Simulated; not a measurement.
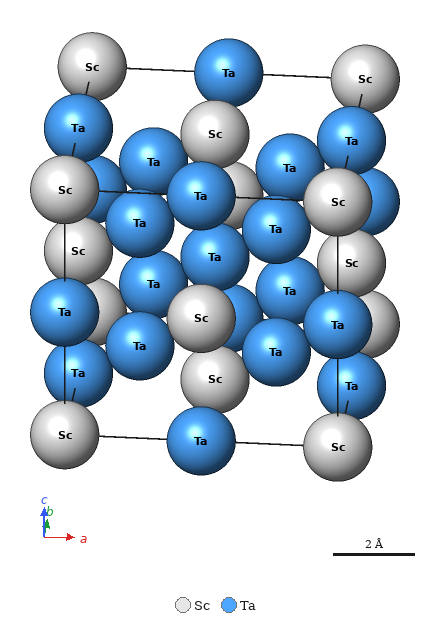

**Figure 1.** The structure as given in the input (spheres-only view of the cell 4 times as large as that of the calculation, set on its symmetry axes, seen at an oblique angle).

## Single-point calculation of ScTa3

ScTa3 (Fm-3m, 4 atoms in the cell), computed with DFT PBE, scalar-relativistic, plane waves, PAW, no spin polarisation.

The structure was made by swapping elements on the sites of another compound; it need not be a known phase. It belongs to a series of runs on one base structure; here: BiF3 (D0_3) type (Fm-3m, No. 225).

## The input
```yaml
crystal:
  lattice:
    - [0.0, 3.4087814142, 3.4087814142]
    - [3.4087814142, 0.0, 3.4087814142]
    - [3.4087814142, 3.4087814142, 0.0]
  atoms:
    - { symbol: Sc, position: [0.0, 0.0, 0.0] }
    - { symbol: Ta, position: [0.5, 0.5, 0.5] }
    - { symbol: Ta, position: [0.25, 0.25, 0.25] }
    - { symbol: Ta, position: [0.75, 0.75, 0.75] }
basis:
  ecutwfc: 420
kpoints:
  mp_grid: { grid: [4, 4, 4] }
hamiltonian:
  xc: pbe
scf:
  occupations: { method: gaussian, width: 0.1 }
  lower_state_search: "off"
output:
  forces: true
  stress: true
  eigenvalues: true
```

Command:
```bash
dft run input.yaml --threads 1 --pin off --max-ram 2560MiB --backend cpu --events-out ev --progress --plain --runs-dir out
```

## Log
```
Engine: dft, aarch64-unknown-linux-gnu
Pseudopotentials: kind: paw
Pseudopotential: Sc, paw, valence charge 11, recommended cutoff 420 eV (normal), Sc.paw
Pseudopotential: Ta, paw, valence charge 13, recommended cutoff 420 eV (normal), Ta.paw
Functional definition: PBE
  parameter kappa = 0.804
  parameter beta = 0.06672455060314922
  exchange = pbe_x(kappa = kappa, mu = beta*pi^2/3)
  correlation = pbe_c(beta = beta)
Crystal: 4 atoms, lattice volume = 79.219 Å³
Basis set: ecut = 420 eV, 1471 PW (Γ), exchange–correlation on 72×72×72 points (8 copies of the dense FFT grid, shifted against one another)
Bands: 30, of which v1, the nominal top of the filled ones, is band 25 counted from 1 (24 counted from 0)
Symmetry: 48 space group operations
Space group: Fm-3m (ITA 225), of the structure as read, at distance tolerance 4.3e-5 Å
k-points: 8 of 64
Non-local potential: Sc, projectors of the file, l = 0: 3, l = 1: 2, l = 2: 3, l = 3: 1
Non-local potential: Ta, projectors of the file, l = 0: 3, l = 1: 2, l = 2: 2, l = 3: 1
PAW form: soft (Blöchl's): semilocal exchange-correlation on the pseudo side does not see the compensation charge
PAW one-centre angular grid: Sc, 590 points (default); XC on 64 Gauss nodes
PAW one-centre angular grid: Ta, 590 points (default); XC on 64 Gauss nodes
Initial density: superposition of atomic densities (neutral atoms: chi_scale 0, normalization atom), corrected by the library's trained network
Initial wavefunctions: pseudopotential atomic-orbital guess
Functional: x = pbe(κ = 0.804, μ = 0.2195149727645171), c = pbe(β = 0.06672455060314922)
SCF iter   1: F=—  HF=-31931.619306 eV  |F-HF|=—  |Δ(HF+E_count)|=         —  Δρ=5.15e-3  dr2=4.67e-2  ethr=1.77e-3  ⟨swp⟩=4.1  Hψ=957  notcnv=0
preconditioner: auto → Kerker (q_TF=auto, 2.527 Å⁻¹)  [metal: Δε(μ)=0.062 eV  Ē_g=3.288 eV  σ=0.100 eV  W_gap=0.32  n_scr=14 (ndim 8)  ℏωp=17.7 eV  f_vac=0.000  D(μ)=12.67/eV (n_scr^D=180)]
SCF iter   2: F=—  HF=-31931.614799 eV  |F-HF|=—  |Δ(HF+E_count)|=   4.51e-3  Δρ=2.37e-3  dr2=8.54e-3  ethr=9.35e-5  ⟨swp⟩=1.1  Hψ=312  notcnv=0
SCF iter   3: F=—  HF=-31931.614031 eV  |F-HF|=—  |Δ(HF+E_count)|=   7.68e-4  Δρ=3.58e-4  dr2=1.02e-4  ethr=1.71e-5  ⟨swp⟩=2.0  Hψ=288  notcnv=0
SCF iter   4: F=—  HF=-31931.614029 eV  |F-HF|=—  |Δ(HF+E_count)|=   1.99e-6  Δρ=7.39e-5  dr2=6.17e-6  ethr=2.04e-7  ⟨swp⟩=2.0  Hψ=308  notcnv=0
SCF iter   5: F=—  HF=-31931.614023 eV  |F-HF|=—  |Δ(HF+E_count)|=   5.96e-6  Δρ=1.17e-5  dr2=7.13e-8  ethr=1.23e-8  ⟨swp⟩=2.0  Hψ=292  notcnv=0
SCF iter   6: F=-31931.614023 eV  HF=-31931.614023 eV  |F-HF|=1.63e-9  |Δ(HF+E_count)|=   4.83e-9  Δρ=2.20e-6  dr2=3.79e-9  ethr=1.43e-10  ⟨swp⟩=5.2  Hψ=1018  notcnv=0
SCF 1 converged in 6 iterations: F = -31931.614023 eV  dr2 = 3.79e-9
  greatest PAW one-centre occupation: 0.999 electrons in one spin orbital (limit 2), on the Ta atom at site 1 (counted from 0), in its partial waves of l = 0
SCF converged after 6 iterations
Free energy (F): -31931.614023 eV
Harris-Foulkes:  -31931.614023 eV  (|F-HF|=1.63e-9)
Internal energy: -31931.550820 eV  (E = F + TS)
E sigma→0 (E₀):  -31931.582421 eV
Entropy (-TS):   -0.063203 eV (-15.801 meV/atom)
Fermi energy:    15.536846 eV
--- Per-component energies (eV) ---
  E_band       = -529.310169
  E_kinetic    = 1353.636663
  E_local      = -2570.206556  (includes V_loc(G=0)·N_el)
  E_nonlocal   = 125.915458
  E_hartree    = 876.378189
  E_xc         = -757.364597
  E_vxc        = -738.228127  (∫ρ·V_xc dr)
  E_paw        = -26144.123269  (= ΣΔE_a)
  E_vpaw       = -453.185256  (= ΣTr[D̂ρ^β])
  E_aug_tail   = 0.000489  (compensation charges beyond the density's cutoff)
  E_ewald      = -4815.787197
  E_smearing   = -0.063203  (= −TS)
  E_closure    = 0.000000  (closes the sum)
  Σ components = -31931.614023   (vs F -31931.614023, Δ=0.00e0)
--- Forces (eV/Å), atoms counted from 1 ---
  atom   1  Sc    -0.00000000     0.00000000     0.00000000
  atom   2  Ta     0.00000000    -0.00000000    -0.00000000
  atom   3  Ta    -0.00000000    -0.00000000    -0.00000000
  atom   4  Ta    -0.00000000    -0.00000000     0.00000000
  max |Σ_I F_I| component: 1.85e-17 eV/Å
--- Stress (GPa, compression-positive) ---
       -5.354578      -0.000000      -0.000000
       -0.000000      -5.354578      -0.000000
        0.000000       0.000000      -5.354578
  P = ⅓ Tr σ = -5.3546 GPa (-53.546 kbar)
--- Band table (eV; the first three rows and the last of 8) ---
  k-point 0: bands = ["-51.9019", "-51.8823", "-51.4895", "-33.0489", "-18.4486", "-18.4486", "-18.4486", "-18.4374", "-18.4374", "-18.4374", "-17.9032", "-17.9032", "-17.9032", "-11.7323", "-11.7323", "-11.7323", "8.4551", "12.6052", "12.6052", "14.3223", "14.3223", "14.3223", "14.8540", "14.8540", "14.8540", "16.6723", "16.6723", "16.6723", "19.2528", "19.2528"]
  k-point 1: bands = ["-51.8978", "-51.8845", "-51.4916", "-33.0494", "-18.5097", "-18.4944", "-18.4944", "-18.4061", "-18.4061", "-18.3583", "-17.9227", "-17.8891", "-17.8891", "-11.7355", "-11.7309", "-11.7309", "9.2990", "13.1159", "13.1159", "13.6939", "13.9210", "14.3656", "14.3656", "14.8770", "14.8770", "16.2050", "16.2050", "17.3824", "18.0296", "19.0441"]
  k-point 2: bands = ["-51.8908", "-51.8894", "-51.4937", "-33.0498", "-18.5183", "-18.5183", "-18.4723", "-18.3964", "-18.3964", "-18.3954", "-17.9248", "-17.8752", "-17.8752", "-11.7378", "-11.7296", "-11.7296", "11.0701", "11.8296", "14.0221", "14.0221", "14.2042", "14.5050", "14.5050", "14.7004", "14.7004", "15.0217", "15.3714", "15.3714", "19.2569", "19.2569"]
  k-point 7: bands = ["-51.8894", "-51.8894", "-51.4951", "-33.0501", "-18.6137", "-18.4909", "-18.4909", "-18.4778", "-18.3116", "-18.3107", "-17.9113", "-17.9113", "-17.8541", "-11.7337", "-11.7337", "-11.7247", "12.0476", "12.0476", "12.1548", "12.7589", "15.0160", "15.0160", "15.0770", "15.1562", "15.4203", "15.4203", "15.7593", "15.8744", "18.2121", "18.2121"]
```

## Results in brief

| quantity | value |
| --- | --- |
| outcome | converged |
| space group (tolerance 0.01 Å) | Fm-3m (225) |
| electrons treated | 50 |
| free energy | −31931.6140 eV |
| Fermi energy | 15.537 eV |
| gap on the k-point mesh | none (metallic) |
| pressure | −5.35 GPa |
| largest force (length of the vector) | under 0.001 eV/Å |
| hardware | 1 thread of Arm Neoverse V1, 24 GiB of memory available, shared host |
| wall time | 1.5 s |
| peak memory | 0.33 GiB |

## Remarks

Spin–orbit coupling is left out, which matters for Ta. The cell is under a tension of 5.4 GPa at this level, so it is not at its equilibrium volume.
